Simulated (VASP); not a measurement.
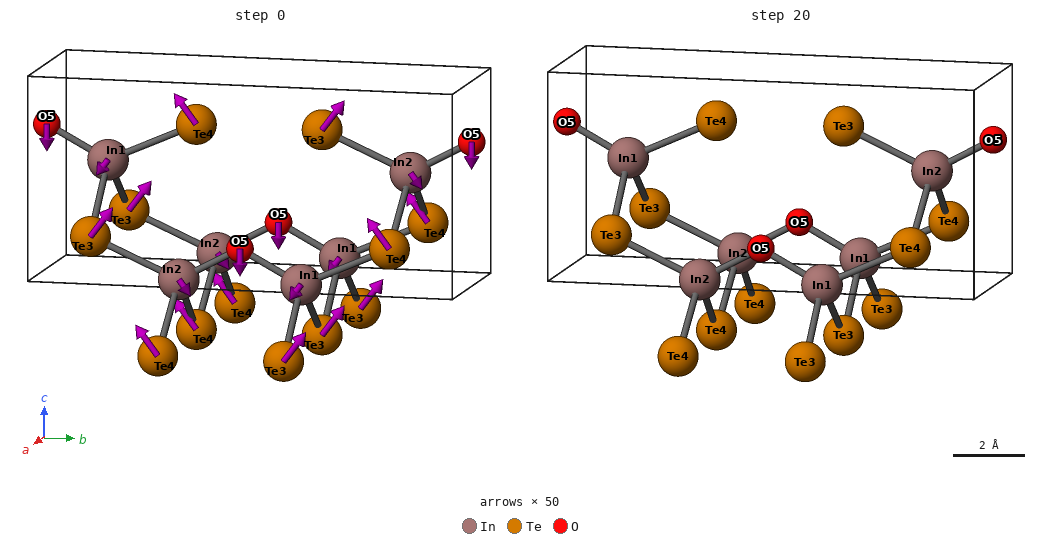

The structure of solid In2Te2O (a generated structure, set up in Imm2) before (left) and after (right) a relaxation, at one scale. The purple arrows give the displacements (the part carried along by the change of the cell is left out), 50 times their true length.

A ball-and-stick model of the conventional cell (2 times the calculation's cell), seen slightly off an axis. Lengths and directions refer to the drawn axes.

The run lets cell and atoms move.

All numbers below come from Kohn-Sham DFT of a periodic cell, PBE, VASP PAW PBE potentials, recommended (VASP 6.6.1).

Input
```
PREC = Accurate
ENCUT = 520
EDIFF = 1E-6
ISMEAR = 0
SIGMA = 0.03
LREAL = F
LASPH = T
NELM = 120
ALGO = Normal
ISIF = 3
LWAVE = F
LCHARG = F
GGA = PE
IBRION = 2
NSW = 90
EDIFFG = -0.01
KPAR = 4
```

Run as
```bash
cat potpaw_PBE.64/In_d/POTCAR potpaw_PBE.64/Te/POTCAR potpaw_PBE.64/O/POTCAR > POTCAR
mpirun -np 4 vasp_std > vasp.out
```

Describe what moved and what it gained.

Answer. Over 20 geometry steps the energy falls by 1.0 meV per atom. Largest force component: 0.085 eV/Å at the start, 0.0075 eV/Å at the end. The pressure goes from 0.39 to 0.00 GPa. The largest moves relative to the cell, 0.022 Å, are those of Te3 and Te4. Te3 goes along [0 1 3]. Largest moves by element: Te 0.022 Å, O 0.016 Å, In 0.012 Å. Cell: a 4.504 → 4.485 Å (−0.4 %), b 12.380 → 12.423 Å (+0.4 %), c 5.888 → 6.005 Å (+2.0 %). Volume +1.9 %. Among the contacts that change: In1–Te4 2.808 → 2.831 Å, In1–O5 2.022 → 2.027 Å. The space group stays Imm2 (No. 44).

The PBE cell relaxation behind this (5 atoms in its input) took 41 min of wall time on 4 MPI ranks of Intel Xeon Platinum 8488C (Sapphire Rapids). The host was shared with other jobs, which can slow a run.
